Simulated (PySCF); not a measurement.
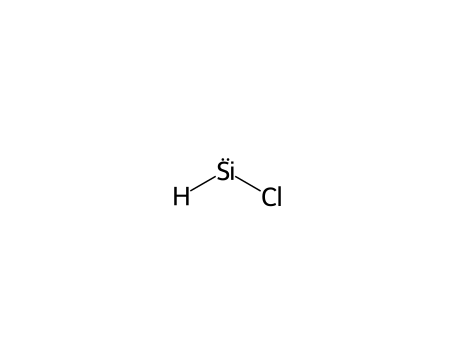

Structural formula above. Computed geometry: PBE0-D3(BJ)/def2-SVP optimisation. No frequency run is at hand to confirm it as a minimum.

What does the molecule look like in three dimensions?

Formula ClHSi. As SMILES it reads `[SiH]Cl`. Among its groups: Si–H bond. This geometry has Cs symmetry. Coordination: 1 Si bent.

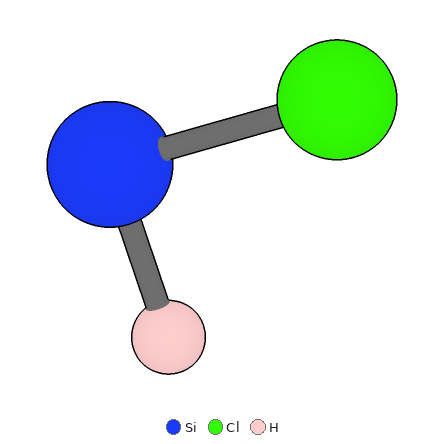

Cost: the PBE0-D3(BJ)/def2-SVP geometry optimisation behind this (3 atoms in its input) took 3 s of wall time on one thread (processor not recorded).
